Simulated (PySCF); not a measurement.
Consider C6H9NS2 (SMILES CNc1ccsc1SC).

```xyz
18

C    -2.3916   -1.2159    0.0776
N    -0.9655   -0.9945    0.0699
C    -0.4483    0.2519   -0.1879
C    -1.1034    1.4878    0.0736
C    -0.3243    2.5655   -0.1891
S     1.2310    2.1423   -0.7713
C     0.8311    0.4481   -0.6540
S     1.9591   -0.8127   -1.1086
C     3.0011   -0.8532    0.3900
H    -2.8507   -0.5996    0.8506
H    -2.8660   -0.9847   -0.8845
H    -2.5781   -2.2608    0.3179
H    -0.4254   -1.7315   -0.3658
H    -2.1082    1.5645    0.4456
H    -0.5738    3.6013   -0.0708
H     3.7190   -1.6542    0.2501
H     2.3745   -1.0486    1.2548
H     3.5107    0.1005    0.4901
```

Geometry: GFN2-xTB.

Method: PySCF, PBE0/pcSseg-1, SCF density, gas phase, non-relativistic.

### What can the converged electron density and electron localisation function tell about the bonding?

C–C (1.36 Å): ρ is about 2.2 e/Å³ halfway; the ELF peaks at about 0.95 between the atoms: a covalent bond.
C–N (1.37 Å): the density is about 2.2 e/Å³ at the midpoint; the ELF peaks at about 0.90 between the atoms: localised, covalent bonding.
C–S (1.71 Å): the density is about 1.5 e/Å³ at the midpoint; the ELF peaks at about 0.90 between the atoms, as expected for localised, covalent bonding.
N–H (1.01 Å): ρ at the midpoint is about 2.9 e/Å³; the ELF climbs to about 1 towards the hydrogen, as it does in any bond to H; an ordinary covalent bond to hydrogen.

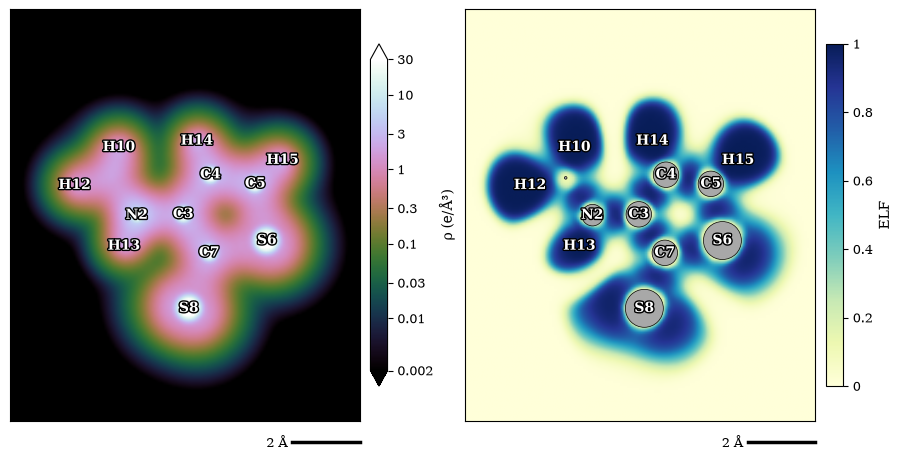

Computed electron density and electron localisation function on the plane of atoms C3, C7 and S8, in this order. Grey discs cover the atomic cores in the ELF map. 

The PBE0/pcSseg-1 NMR shielding run behind this (18 atoms in its input) took 51 s on one thread of Arm Neoverse V1, with a peak memory of 1 GiB. The host was shared with other jobs, which can slow a run.
